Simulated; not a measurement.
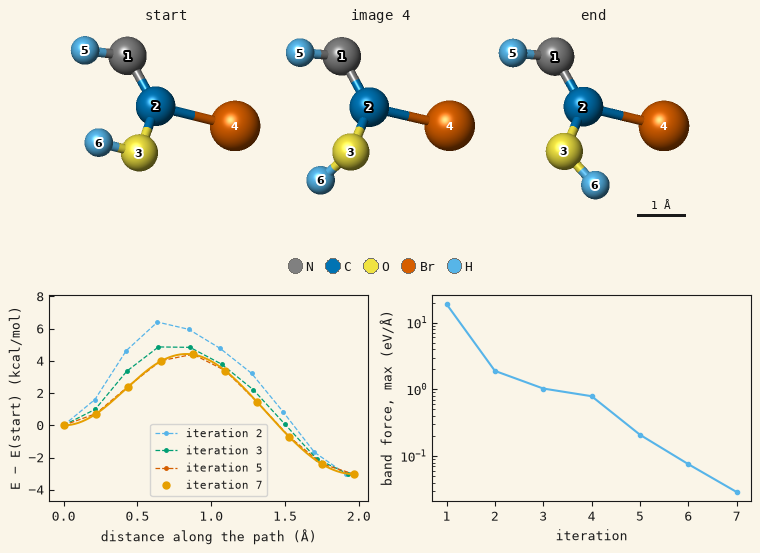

A nudged-elastic-band calculation for CH$_{2}$BrNO. Images are numbered from 0 (start) to 9 (end). The plot follows the band through its iterations. Style: ball-and-stick. Shown at a tilt.

All numbers below come from an electronic-structure code, RKS PBE0/def2-SVP. Set-up: 8 movable images; no climbing image; force threshold 0.05 eV/Å; iteration limit 57; starting path through a guess of the saddle point.

> Did the band converge, and can the barrier be trusted?

The run is converged, with reservations. The band converged in 7 iterations. The largest component of the band force went from 19 to 0.029 eV/Å. No image climbed, so unless symmetry puts the highest image on the saddle point, the true maximum along this path can be higher. The first iteration put the highest image at 40.9 kcal/mol. The highest point, image 4, lies 4.4 kcal/mol above the start and 7.4 kcal/mol above the end; the end is at −3.0 kcal/mol relative to the start.

Cost: 2.3 min on 1 thread of Intel(R) Xeon(R) Platinum 8488C (Sapphire Rapids) (shared host), peak memory 0.19 GiB.
